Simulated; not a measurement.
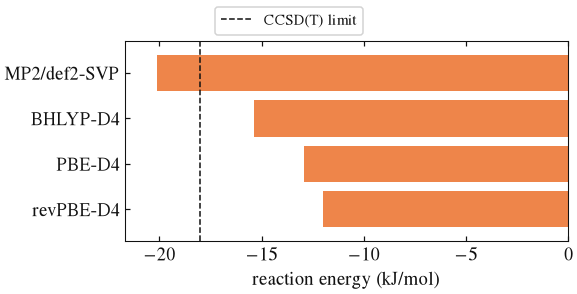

Electronic reaction energy of CH₇BOSi (BOC[SiH3]) + CH₂ClI (ClCI) → CH₄ClISi ([SiH3]C(Cl)I) + CH₅BO (BOC) (SMILES in brackets) at several levels (functionals in def2-TZVPP unless a basis is named), isolated molecules at PBE0-D4 triple-zeta geometries, minima by their frequencies, no zero-point or thermal terms. The line is frozen-core CCSD(T) at the basis limit (MP2 extrapolated from triple and quadruple zeta, plus CCSD(T) less MP2 in a smaller set). The distance of MP2/def2-SVP to the limit includes basis error. Core potentials past Kr.

What range do the values span, the line included?

From −20.1 kJ/mol (MP2/def2-SVP) to −12.0 kJ/mol (revPBE-D4).

What do zero-point energy and temperature add?

Zero-point change 0.0 kJ/mol; at 298.15 K and 1 bar the CCSD(T) limit plus thermal terms gives an enthalpy of reaction of −17.2 and a free energy of −15.9 kJ/mol (harmonic PBE0-D4 modes, ideal gas).

Note: outer-core shells are correlated without core-valence functions, which makes the correlated values less sure; spin-orbit coupling is left out, and with I it can shift these values; one conformer of each flexible molecule.
